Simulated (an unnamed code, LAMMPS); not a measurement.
# Ca2+ PF6- in sulfolane and 1,3-dioxolane at 350 K (197 atoms): a short ab initio trajectory, part 2 of 3

Wanted: a short trajectory of Ca2+ PF6- in sulfolane and 1,3-dioxolane at 350 K (197 atoms) with its pair distributions.

unnamed code; Kohn-Sham DFT, PBEsol, PAW (set soft_2), plane waves.

The cell: 22 O, 4 S, 37 C, 74 H, 8 P, 48 F and 4 Ca. The network of contacts between molecules at the start is that of the classical potential that made the cell. The functional has no dispersion term. The density was typed from a rule of thumb and may lie off the real one at this temperature. Sampling is at Γ alone, for a cell whose shortest periodic width is 13 Å.

So far. Step 3 (Single point at the start): The r.m.s. force component of 1.0 eV/Å and the pressure of 2.9 GPa set the starting point.

### Step 4. Dynamics started at 350 K

A Nosé–Hoover thermostat steers the temperature while disturbing the dynamics little. The time step is 0.5 fs, short enough for the stretching of bonds to hydrogen.

Input file input.yaml:

```yaml
crystal:
  lattice:
    - [13.2945, 0.0, 0.0]
    - [0.0, 13.2945, 0.0]
    - [0.0, 0.0, 13.2945]
  atoms:
    [... the 197 atom lines of step 3 ...]
kpoints:
  mp_grid: { grid: [1, 1, 1] }
hamiltonian:
  xc: pbesol
scf:
  occupations: { method: fermi_dirac, width: 0.05 }
output:
  forces: true
  stress: true
md:
  timestep: 0.5
  n_steps: 70
  ensemble: nvt_nose_hoover
  temperature: 350
  initial_velocities: maxwell_boltzmann
  seed: 9792
```

On the command line:

```
$ dft run input.yaml --threads 4 --pin off --max-ram 8192MiB --backend cpu --events-out ev --progress --plain --runs-dir out
```

Numbers of over 12 decimals in the logs are rounded to 6 here.

The log of the run:

```text
Warning: md: disabling space-group detection — thermal motion breaks the input geometry's symmetry, so no spatial operation reduces the k-mesh or symmetrises the density; time reversal is kept, so that k and −k are solved as one point where they differ and the mesh holds both, and exact exchange and, on two spinor components, a DFT+U term hold to it where the run has them: [...]
Warning: output.stress: scf.convergence.dr2_threshold = 1e-7 eV (the SCF's general default) is looser than the 1.08e-8 eV advised for a printed stress (1e-10 eV for each atom of the cell: 197, of which 108 are counted). What an SCF threshold leaves in a stress goes as its square root, and in the free energy as the threshold itself, and one threshold admits the most on a small cell: [...]
[...]
Crystal: 197 atoms, lattice volume = 2349.720 Å³
Basis set: ecut = 420 eV, 45961 PW (Γ), exchange–correlation on 180×180×180 points (8 copies of the dense FFT grid, shifted against one another)
Bands: 594, of which v1, the nominal top of the filled ones, is band 397 counted from 1 (396 counted from 0)
Symmetry: 1 space group operations
k-points: 1
[...]
SCF iter   1: F=—  HF=-77705.432883 eV  |F-HF|=—  |Δ(HF+E_count)|=         —  Δρ=9.97e-3  dr2=2.06e0  ethr=1.77e-3  ⟨swp⟩=8.0  Hψ=3524  notcnv=0  defer=142
[...]
SCF iter  11: F=-77704.804154 eV  HF=-77704.804154 eV  |F-HF|=2.55e-8  |Δ(HF+E_count)|=   7.18e-8  Δρ=1.44e-6  dr2=5.34e-8  ethr=1.26e-11  ⟨swp⟩=3.0  Hψ=1906  notcnv=0
SCF 1 converged in 11 iterations: F = -77704.804154 eV  dr2 = 5.34e-8
[...]
md step     0: t =     0.00 fs  T =   350.0 K  F+E_penalty+E_count = -77704.80415382 eV  E_kin = 8.867236 eV  conserved = -77695.93691790 eV  P_inst = 3.2961 GPa  (11 SCF iters)
[... from here on, the SCF cycles and remarks between the steps are left out ...]
md step     1: t =     0.50 fs  T =   348.0 K  F+E_penalty+E_count = -77704.75248895 eV  E_kin = 8.815847 eV  conserved = -77695.93664276 eV  P_inst = 3.2521 GPa  (8 SCF iters)
md step     2: t =     1.00 fs  T =   346.9 K  F+E_penalty+E_count = -77704.72349980 eV  E_kin = 8.787661 eV  conserved = -77695.93584215 eV  P_inst = 3.1562 GPa  (8 SCF iters)
md step     3: t =     1.50 fs  T =   347.1 K  F+E_penalty+E_count = -77704.72904756 eV  E_kin = 8.794518 eV  conserved = -77695.93453945 eV  P_inst = 3.0156 GPa  (8 SCF iters)
md step     4: t =     2.00 fs  T =   349.4 K  F+E_penalty+E_count = -77704.78638516 eV  E_kin = 8.852926 eV  conserved = -77695.93347809 eV  P_inst = 2.8400 GPa  (8 SCF iters)
md step     5: t =     2.50 fs  T =   354.2 K  F+E_penalty+E_count = -77704.90775205 eV  E_kin = 8.974422 eV  conserved = -77695.93335911 eV  P_inst = 2.6413 GPa  (5 SCF iters)
md step     6: t =     3.00 fs  T =   361.4 K  F+E_penalty+E_count = -77705.09059855 eV  E_kin = 9.156412 eV  conserved = -77695.93422021 eV  P_inst = 2.4331 GPa  (4 SCF iters)
md step     7: t =     3.50 fs  T =   370.3 K  F+E_penalty+E_count = -77705.31712900 eV  E_kin = 9.381532 eV  conserved = -77695.93562043 eV  P_inst = 2.2295 GPa  (4 SCF iters)
md step     8: t =     4.00 fs  T =   379.9 K  F+E_penalty+E_count = -77705.56102148 eV  E_kin = 9.623882 eV  conserved = -77695.93712406 eV  P_inst = 2.0442 GPa  (4 SCF iters)
md step     9: t =     4.50 fs  T =   389.0 K  F+E_penalty+E_count = -77705.79466629 eV  E_kin = 9.856159 eV  conserved = -77695.93841059 eV  P_inst = 1.8881 GPa  (4 SCF iters)
md step    10: t =     5.00 fs  T =   396.9 K  F+E_penalty+E_count = -77705.99507510 eV  E_kin = 10.055751 eV  conserved = -77695.93908883 eV  P_inst = 1.7689 GPa  (9 SCF iters)
md step    11: t =     5.50 fs  T =   403.1 K  F+E_penalty+E_count = -77706.15052982 eV  E_kin = 10.211413 eV  conserved = -77695.93867234 eV  P_inst = 1.6890 GPa  (5 SCF iters)
md step    12: t =     6.00 fs  T =   407.7 K  F+E_penalty+E_count = -77706.26787232 eV  E_kin = 10.330246 eV  conserved = -77695.93689275 eV  P_inst = 1.6456 GPa  (4 SCF iters)
md step    13: t =     6.50 fs  T =   412.1 K  F+E_penalty+E_count = -77706.37575051 eV  E_kin = 10.440490 eV  conserved = -77695.93414940 eV  P_inst = 1.6308 GPa  (4 SCF iters)
md step    14: t =     7.00 fs  T =   417.8 K  F+E_penalty+E_count = -77706.51754652 eV  E_kin = 10.584289 eV  conserved = -77695.93167047 eV  P_inst = 1.6327 GPa  (4 SCF iters)
md step    15: t =     7.50 fs  T =   426.3 K  F+E_penalty+E_count = -77706.73237316 eV  E_kin = 10.799219 eV  conserved = -77695.93097822 eV  P_inst = 1.6382 GPa  (4 SCF iters)
md step    16: t =     8.00 fs  T =   438.0 K  F+E_penalty+E_count = -77707.03240939 eV  E_kin = 11.096671 eV  conserved = -77695.93283944 eV  P_inst = 1.6348 GPa  (4 SCF iters)
md step    17: t =     8.50 fs  T =   452.0 K  F+E_penalty+E_count = -77707.39169626 eV  E_kin = 11.451321 eV  conserved = -77695.93658893 eV  P_inst = 1.6124 GPa  (5 SCF iters)
md step    18: t =     9.00 fs  T =   466.2 K  F+E_penalty+E_count = -77707.75587699 eV  E_kin = 11.810457 eV  conserved = -77695.94054794 eV  P_inst = 1.5637 GPa  (4 SCF iters)
md step    19: t =     9.50 fs  T =   478.3 K  F+E_penalty+E_count = -77708.06679951 eV  E_kin = 12.117409 eV  conserved = -77695.94320357 eV  P_inst = 1.4834 GPa  (4 SCF iters)
md step    20: t =    10.00 fs  T =   486.8 K  F+E_penalty+E_count = -77708.28509613 eV  E_kin = 12.333281 eV  conserved = -77695.94405975 eV  P_inst = 1.3675 GPa  (9 SCF iters)
md step    21: t =    10.50 fs  T =   491.2 K  F+E_penalty+E_count = -77708.39831338 eV  E_kin = 12.445225 eV  conserved = -77695.94350310 eV  P_inst = 1.2129 GPa  (5 SCF iters)
md step    22: t =    11.00 fs  T =   491.9 K  F+E_penalty+E_count = -77708.41595321 eV  E_kin = 12.462158 eV  conserved = -77695.94211879 eV  P_inst = 1.0176 GPa  (5 SCF iters)
md step    23: t =    11.50 fs  T =   489.7 K  F+E_penalty+E_count = -77708.36084738 eV  E_kin = 12.406577 eV  conserved = -77695.94025278 eV  P_inst = 0.7810 GPa  (5 SCF iters)
[...]
md step    63: t =    31.50 fs  T =   403.4 K  F+E_penalty+E_count = -77706.37283787 eV  E_kin = 10.219003 eV  conserved = -77695.93869657 eV  P_inst = 0.2204 GPa  (5 SCF iters)
md step    64: t =    32.00 fs  T =   411.4 K  F+E_penalty+E_count = -77706.58758021 eV  E_kin = 10.423302 eV  conserved = -77695.94243396 eV  P_inst = 0.4985 GPa  (4 SCF iters)
md step    65: t =    32.50 fs  T =   416.3 K  F+E_penalty+E_count = -77706.72068541 eV  E_kin = 10.547339 eV  conserved = -77695.94459806 eV  P_inst = 0.7517 GPa  (4 SCF iters)
md step    66: t =    33.00 fs  T =   416.9 K  F+E_penalty+E_count = -77706.74156627 eV  E_kin = 10.561283 eV  conserved = -77695.94448463 eV  P_inst = 0.9753 GPa  (5 SCF iters)
md step    67: t =    33.50 fs  T =   413.3 K  F+E_penalty+E_count = -77706.65522427 eV  E_kin = 10.470260 eV  conserved = -77695.94204204 eV  P_inst = 1.1641 GPa  (4 SCF iters)
md step    68: t =    34.00 fs  T =   407.1 K  F+E_penalty+E_count = -77706.50220141 eV  E_kin = 10.313941 eV  conserved = -77695.93820508 eV  P_inst = 1.3126 GPa  (4 SCF iters)
md step    69: t =    34.50 fs  T =   400.7 K  F+E_penalty+E_count = -77706.34400459 eV  E_kin = 10.152424 eV  conserved = -77695.93441766 eV  P_inst = 1.4167 GPa  (4 SCF iters)
md step    70: t =    35.00 fs  T =   396.5 K  F+E_penalty+E_count = -77706.24087014 eV  E_kin = 10.044779 eV  conserved = -77695.93184204 eV  P_inst = 1.4750 GPa  (8 SCF iters)
SCF converged after 8 iterations
Free energy (F): -77706.240870 eV
[...]
Internal energy: -77706.240870 eV  (E = F + TS)
E sigma→0 (E₀):  -77706.240870 eV
Fermi energy:    2.652933 eV
[...]
--- Forces (eV/Å), atoms counted from 1 ---
  atom   1  O      0.03144747     0.36978210    -0.50888860
  atom   2  S     -3.05237976     0.10041990     1.37040951
  atom   3  O      1.25914228    -1.05010222    -0.03145163
  atom   4  C      0.07638651    -0.50217928    -0.73017088
  atom   5  C      0.44562857     0.74804470    -2.52058099
  atom   6  C      0.95718510     1.14215690    -1.48966719
  atom   7  C      0.44503815     0.03953414    -0.33036568
  atom   8  H      0.41116181     0.19177915     0.23077894
  atom   9  H      0.41322990     0.35126315    -0.44528722
  atom  10  H     -0.44225633     0.74190673     1.11639749
  atom  11  H      0.03738449    -1.25077134     1.88870359
  atom  12  H     -0.37047315    -0.83656353     1.34270428
  atom  13  H     -0.90720846    -0.30286375    -0.21596349
  atom  14  H     -0.10879363    -0.17733357    -0.20501490
[...]
atom 196  Ca     0.09073947     0.17497338    -0.00711284
  atom 197  Ca    -0.30925275     0.38336855    -0.11537867
  max |Σ_I F_I| component: 1.22e-4 eV/Å
--- Stress (GPa, compression-positive) ---
        0.903283      -0.522209      -0.501920
       -0.522209       0.992400       0.132299
       -0.501920       0.132299       1.152458
  P = ⅓ Tr σ = 1.0160 GPa (10.160 kbar)
--- MD trajectory: 70 steps, t = 0.0 → 35.0 fs ---
  final state: T = 396.5 K   F+E_penalty+E_count = -77706.24087014 eV   E_kin = 10.044779 eV
  conserved energy: peak-to-peak 1.572e-2 eV (7.978e-5 eV/atom) over 35.0 fs
```

It took 51 min on 4 threads of Arm Neoverse N1, shared host; peak memory 4 GiB.

The program notes that the SCF threshold is loose for the stress and it switched symmetry off.

The trajectory, sampled:

| time (fs) | T (K) | potential (meV/atom) | conserved (meV/atom) |
| --- | --- | --- | --- |
| 0.0 | 350 | 0.0 | 0.00 |
| 2.5 | 354 | -0.5 | 0.02 |
| 4.5 | 389 | -5.0 | -0.01 |
| 7.0 | 418 | -8.7 | 0.03 |
| 9.5 | 478 | -16.6 | -0.03 |
| 11.5 | 490 | -18.1 | -0.02 |
| 14.0 | 477 | -16.5 | 0.01 |
| 16.5 | 466 | -15.1 | -0.02 |
| 18.5 | 424 | -9.8 | 0.04 |
| 21.0 | 427 | -10.4 | -0.03 |
| 23.5 | 398 | -6.8 | 0.01 |
| 25.5 | 395 | -6.5 | 0.01 |
| 28.0 | 401 | -7.4 | -0.01 |
| 30.5 | 387 | -5.7 | 0.03 |
| 32.5 | 416 | -9.7 | -0.04 |
| 35.0 | 396 | -7.3 | 0.03 |

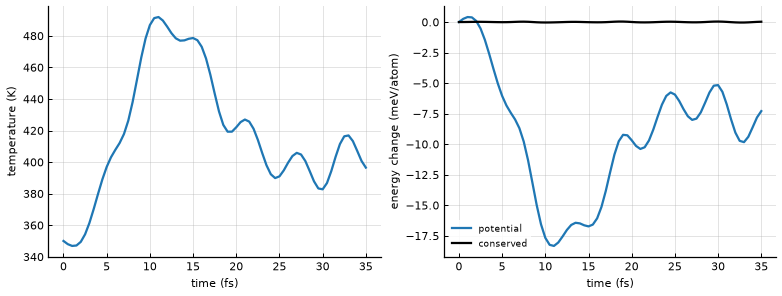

Temperature and energies against time.

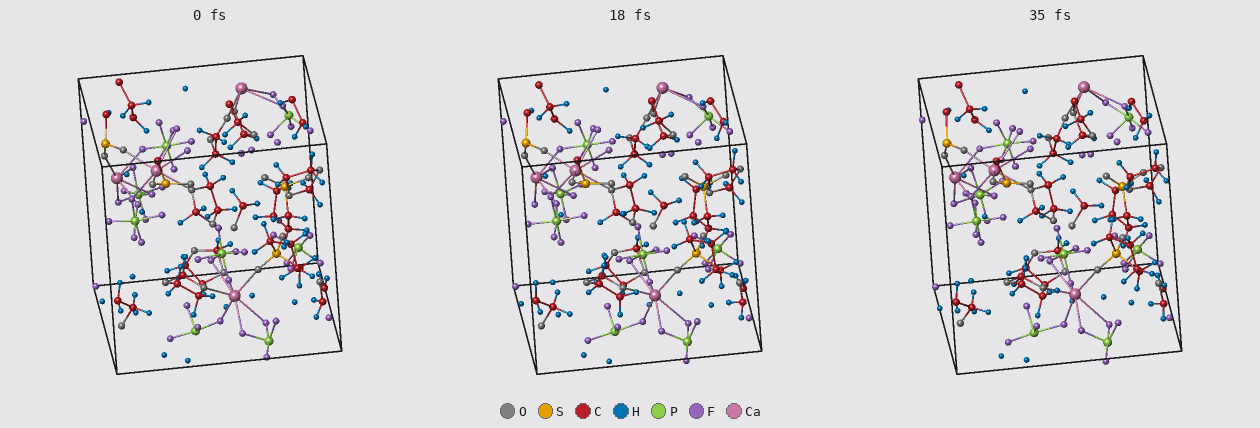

3 frames of the run. Bonds to atoms that aren't drawn are left out.

Mean square displacement from the first frame to the last: O 0.042 Å², S 0.015 Å², C 0.044 Å², H 0.14 Å², P 0.019 Å², F 0.050 Å², Ca 0.025 Å².

Mean square displacement against time lag:

| time lag (fs) | C (Å²) | Ca (Å²) | F (Å²) | H (Å²) | O (Å²) | P (Å²) | S (Å²) |
| --- | --- | --- | --- | --- | --- | --- | --- |
| 0.50 | 2.2e-5 | 6.3e-6 | 1.8e-5 | 2.3e-4 | 1.6e-5 | 1.0e-5 | 7.2e-6 |
| 1.50 | 2.0e-4 | 5.7e-5 | 1.6e-4 | 0.00201 | 1.4e-4 | 9.3e-5 | 6.4e-5 |
| 3.00 | 7.7e-4 | 2.2e-4 | 6.4e-4 | 0.00748 | 5.7e-4 | 3.7e-4 | 2.5e-4 |
| 5.00 | 0.00201 | 6.1e-4 | 0.00177 | 0.0178 | 0.00155 | 0.00103 | 6.4e-4 |
| 6.50 | 0.00324 | 0.00101 | 0.00297 | 0.0260 | 0.00255 | 0.00172 | 0.00102 |
| 8.00 | 0.00468 | 0.00151 | 0.00447 | 0.0338 | 0.00377 | 0.00258 | 0.00143 |
| 9.50 | 0.00628 | 0.00211 | 0.00625 | 0.0415 | 0.00518 | 0.00359 | 0.00188 |
| 11.00 | 0.00802 | 0.00281 | 0.00829 | 0.0494 | 0.00676 | 0.00473 | 0.00235 |
| 12.50 | 0.00986 | 0.00359 | 0.0106 | 0.0576 | 0.00849 | 0.00598 | 0.00283 |
| 14.50 | 0.0124 | 0.00479 | 0.0139 | 0.0676 | 0.0110 | 0.00776 | 0.00347 |
| 16.00 | 0.0143 | 0.00579 | 0.0167 | 0.0731 | 0.0130 | 0.00915 | 0.00393 |
| 17.50 | 0.0161 | 0.00688 | 0.0195 | 0.0760 | 0.0151 | 0.0105 | 0.00438 |

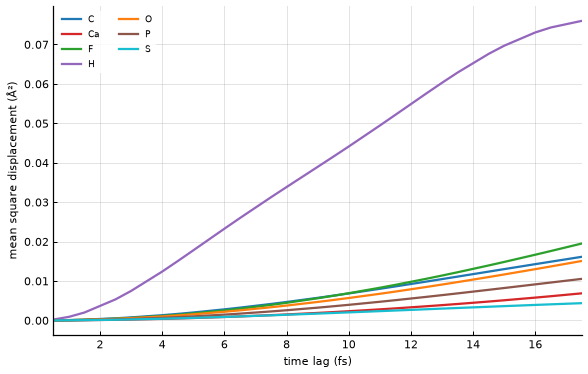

Mean square displacement against time lag.

The drift taken off is the plain mean over atoms, not the centre of mass, so with hydrogen in the cell the heavy atoms' values at short lags are too large.

Over the second half of 35 fs the temperature averages 407 K with swings of 15 K r.m.s. The conserved energy stays within 0.080 meV/atom, peak to peak. From first frame to last H has the largest mean square displacement, 0.14 Å² at the end; the farthest move is 0.80 Å. The mean temperature of 407 K lies well off the 350 K of the input, so the thermostat hasn't yet brought the run to equilibrium. The run spans 0.04 ps, too short for its means to be equilibrium values.

### Step 5. Distances and neighbours late in the run

The g(r) is a mean over the second half; what follows it is taken at the last frame.

Bonds before and after, by the cutoffs listed below:

| pair | bonds before | bonds after | mean before (Å) | mean after (Å) | spread before (Å) | spread after (Å) |
| --- | --- | --- | --- | --- | --- | --- |
| H-C | 74 | 74 | 1.096 | 1.100 | 0.031 | 0.036 |
| F-P | 48 | 48 | 1.606 | 1.643 | 0.039 | 0.081 |
| F-Ca | 23 | 23 | 2.598 | 2.559 | 0.184 | 0.227 |
| C-C | 19 | 19 | 1.518 | 1.516 | 0.028 | 0.041 |
| C-O | 28 | 28 | 1.423 | 1.417 | 0.025 | 0.031 |
| C-S | 8 | 8 | 1.749 | 1.836 | 0.024 | 0.037 |
| O-Ca | 10 | 10 | 2.442 | 2.437 | 0.088 | 0.119 |
| O-S | 8 | 8 | 1.465 | 1.447 | 0.010 | 0.038 |

Density 1.64 g/cm³, 11.93 Å³ an atom.

Mean of 13 frames. g(r), total and by pair (bins of 0.2 Å):

| r (Å) | total | H-H | H-F | H-C | H-O | H-P | H-Ca |
| --- | --- | --- | --- | --- | --- | --- | --- |
| 1.00 | 1.38 | 0.00 | 0.00 | 9.75 | 0.00 | 0.00 | 0.00 |
| 1.20 | 1.55 | 0.00 | 0.00 | 11.02 | 0.00 | 0.00 | 0.00 |
| 1.40 | 0.90 | 0.00 | 0.00 | 0.00 | 0.00 | 0.00 | 0.00 |
| 1.60 | 1.03 | 0.32 | 0.00 | 0.00 | 0.00 | 0.00 | 0.00 |
| 1.80 | 0.78 | 3.44 | 0.00 | 0.00 | 0.00 | 0.00 | 0.00 |
| 2.00 | 0.54 | 0.50 | 0.11 | 0.47 | 4.53 | 0.00 | 0.00 |
| 2.20 | 1.62 | 0.50 | 0.61 | 4.68 | 3.15 | 0.00 | 0.00 |
| 2.40 | 1.42 | 1.67 | 0.73 | 0.34 | 0.26 | 0.00 | 0.00 |
| 2.60 | 0.87 | 1.80 | 0.74 | 0.58 | 1.26 | 0.00 | 0.00 |
| 2.80 | 0.84 | 1.21 | 0.75 | 0.92 | 1.92 | 0.00 | 0.00 |
| 3.00 | 0.76 | 1.07 | 0.87 | 1.27 | 0.79 | 0.28 | 0.00 |
| 3.20 | 0.98 | 1.06 | 0.85 | 1.44 | 1.42 | 0.68 | 0.37 |
| 3.40 | 0.99 | 0.81 | 0.72 | 1.46 | 1.27 | 1.08 | 1.21 |
| 3.60 | 0.87 | 0.92 | 0.70 | 1.06 | 0.86 | 1.44 | 1.60 |
| 3.80 | 0.81 | 1.10 | 0.76 | 0.62 | 0.63 | 2.03 | 0.97 |
| 4.00 | 0.91 | 1.38 | 0.90 | 0.81 | 0.56 | 1.18 | 1.06 |
| 4.20 | 0.93 | 1.08 | 1.01 | 0.59 | 0.83 | 1.07 | 0.87 |
| 4.40 | 0.99 | 0.93 | 1.00 | 0.74 | 1.07 | 1.10 | 1.29 |
| 4.60 | 1.02 | 0.84 | 1.20 | 0.86 | 1.08 | 0.89 | 1.08 |
| 4.80 | 1.03 | 0.83 | 1.11 | 1.08 | 0.77 | 0.86 | 0.92 |
| 5.00 | 1.05 | 0.89 | 1.07 | 0.95 | 0.93 | 0.96 | 1.19 |
| 5.20 | 1.04 | 0.84 | 1.14 | 0.90 | 1.10 | 1.00 | 0.97 |
| 5.40 | 1.11 | 0.94 | 1.18 | 1.08 | 1.10 | 0.98 | 0.97 |
| 5.60 | 1.05 | 0.94 | 1.14 | 0.95 | 1.04 | 1.03 | 1.67 |
| 5.80 | 1.00 | 0.84 | 1.08 | 0.76 | 1.06 | 0.77 | 1.65 |
| 6.00 | 1.01 | 0.97 | 1.17 | 0.80 | 1.01 | 1.45 | 1.13 |
| 6.20 | 0.99 | 0.93 | 1.04 | 0.90 | 0.89 | 1.37 | 0.83 |
| 6.40 | 0.99 | 0.95 | 1.07 | 0.97 | 0.78 | 1.39 | 1.07 |

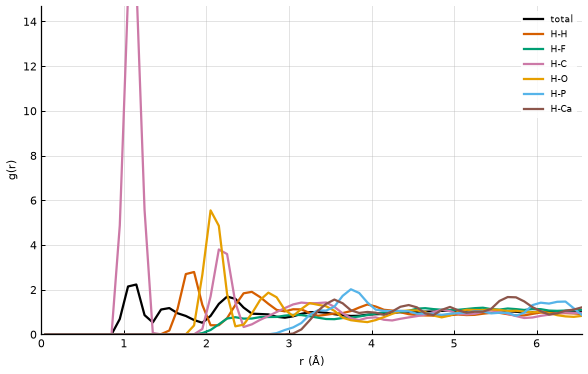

Pair distribution functions, lightly smoothed, with peaks cut at 14.

Bonds by pair of elements; cutoffs follow the first minimum of g(r), held within bounds set by covalent radii, and pairs that aren't listed don't count as bonded (cutoffs were set anew for this text, so counts can differ from the run's own analysis):

| pair A-B | cutoff (Å) | bonds | mean length (Å) | spread (Å) | shortest (Å) | B about A | A about B |
| --- | --- | --- | --- | --- | --- | --- | --- |
| H-C | 1.34 | 74 | 1.1 | 0.036 | 1.01 | 1 | 2 |
| F-P | 2 | 48 | 1.64 | 0.081 | 1.53 | 1 | 6 |
| F-Ca | 3.1 | 23 | 2.56 | 0.227 | 2.20 | 0.479 | 5.75 |
| C-C | 1.85 | 19 | 1.52 | 0.041 | 1.45 | 1.03 | 1.03 |
| C-O | 1.73 | 28 | 1.42 | 0.031 | 1.37 | 0.757 | 1.27 |
| C-S | 2.21 | 8 | 1.84 | 0.037 | 1.76 | 0.216 | 2 |
| O-Ca | 3.02 | 10 | 2.44 | 0.119 | 2.21 | 0.455 | 2.5 |
| O-S | 1.93 | 8 | 1.45 | 0.038 | 1.38 | 0.364 | 2 |

How many atoms have how many bonded neighbours:

| element | mean | 1 | 2 | 3 | 4 | 6 | 8 | 9 |
| --- | --- | --- | --- | --- | --- | --- | --- | --- |
| C | 4 | 0 | 0 | 0 | 37 | 0 | 0 | 0 |
| Ca | 8.25 | 0 | 0 | 0 | 0 | 0 | 3 | 1 |
| F | 1.48 | 25 | 23 | 0 | 0 | 0 | 0 | 0 |
| H | 1 | 74 | 0 | 0 | 0 | 0 | 0 | 0 |
| O | 2.09 | 3 | 14 | 5 | 0 | 0 | 0 | 0 |
| P | 6 | 0 | 0 | 0 | 0 | 8 | 0 | 0 |
| S | 4 | 0 | 0 | 0 | 4 | 0 | 0 | 0 |

Bond angles, per cent of each kind in bins of 5°:

| angle (°) | F-P-F | C-C-H | H-C-O | H-C-H |
| --- | --- | --- | --- | --- |
| 80–85 | 8.3 | 0.0 | 0.0 | 0.0 |
| 85–90 | 32.5 | 0.0 | 0.0 | 0.0 |
| 90–95 | 30.0 | 0.0 | 0.0 | 0.0 |
| 95–100 | 9.2 | 1.3 | 1.8 | 2.7 |
| 100–105 | 0.0 | 7.9 | 17.9 | 13.5 |
| 105–110 | 0.0 | 30.3 | 35.7 | 27.0 |
| 110–115 | 0.0 | 35.5 | 30.4 | 32.4 |
| 115–120 | 0.0 | 22.4 | 14.3 | 21.6 |
| 120–125 | 0.0 | 2.6 | 0.0 | 2.7 |
| 125–130 | 0.0 | 0.0 | 0.0 | 0.0 |
| 130–135 | 0.0 | 0.0 | 0.0 | 0.0 |
| 135–140 | 0.0 | 0.0 | 0.0 | 0.0 |
| 140–145 | 0.0 | 0.0 | 0.0 | 0.0 |
| 145–150 | 0.0 | 0.0 | 0.0 | 0.0 |
| 150–155 | 0.0 | 0.0 | 0.0 | 0.0 |
| 155–160 | 0.0 | 0.0 | 0.0 | 0.0 |
| 160–165 | 0.8 | 0.0 | 0.0 | 0.0 |
| 165–170 | 2.5 | 0.0 | 0.0 | 0.0 |
| 170–175 | 7.5 | 0.0 | 0.0 | 0.0 |
| 175–180 | 9.2 | 0.0 | 0.0 | 0.0 |

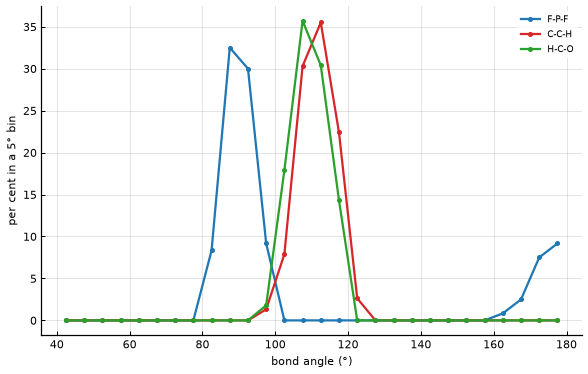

Distributions of the most common bond angles.

Bond angles (no mean is given where the spread exceeds 20°):

| angle | count | mean (°) | spread (°) |
| --- | --- | --- | --- |
| F-P-F | 120 | - | - |
| C-C-H | 76 | 111 | 4.7 |
| H-C-O | 56 | 110 | 4.7 |
| H-C-H | 37 | 110 | 6 |

Bond length by coordination (bonds to H left out):

| element | coordination | atoms | mean bond length (Å) |
| --- | --- | --- | --- |
| Ca | 8 | 3 | 2.50 |
| Ca | 9 | 1 | 2.59 |
| F | 1 | 25 | 1.59 |
| F | 2 | 23 | 2.13 |
| O | 1 | 3 | 1.41 |
| O | 2 | 14 | 1.59 |
| O | 3 | 5 | 1.79 |

Rings of the network by King's shortest-path rule, up to 12 atoms, one path for each pair of neighbours; H, halogens, alkali and alkaline-earth atoms are left out, and the last column divides by all other atoms, bonded or not:

| ring size (atoms) | rings | per network atom |
| --- | --- | --- |
| 5 | 11 | 0.155 |

Counting bonds as in the table, all C atoms have 4, 75 % of Ca atoms have 8, 52 % of F atoms have 1 and all H atoms have 1 bonded neighbour. All rings counted have 5 atoms.

[end of part 2 of 3]

[Logs are printed without paths, hosts, clocks, repeated set-up lines and the standing remarks that a program may print on its own settings, such as how far it seeks lower states.]

[Hosts, paths, dates, database ids (printed as entryN), source tags and the programs' standing remarks are cut or masked in the printed files.]
